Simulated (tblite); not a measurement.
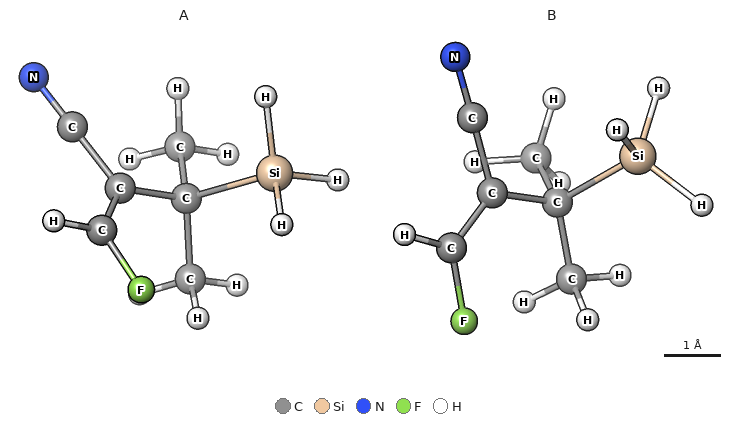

Two geometries of C6H10FNSi, drawn at one scale. One is the start of a relaxation, the other its converged end. A ball-and-stick model, seen at a tilt.

All numbers below come from tblite 0.8.0, GFN2-xTB geometry optimisation, gas phase. 

Question: Which of the two is the end point?

Answer: Structure A is the relaxed one. The energy falls by 0.759 eV in 203 geometry steps. An H atom moves most after the best rigid fit: 1.80 Å. By element the largest moves are H 1.80 Å, N 1.58 Å, F 1.55 Å, C 0.91 Å, Si 0.34 Å. Among the contacts that change: C–Si 1.848 → 1.931 Å, C–C 1.479 → 1.531 Å, C–H 1.134 → 1.088 Å, C–C 1.473 → 1.505 Å. Bond angles that change, for instance: C–Si–H 113.9° → 107.0°, C–C–C 103.7° → 110.2°, F–C–H 117.9° → 112.0°. Among other motions, groups turn about C–Si by about 60°, C–C by about 50°, C–C by about 30°.

Timing: the GFN2-xTB geometry optimisation behind this (19 atoms in its input) needed 0.98 s on one thread of AMD EPYC 9R45, with a peak memory of 0.18 GiB. The host was shared with other jobs, which can slow a run.
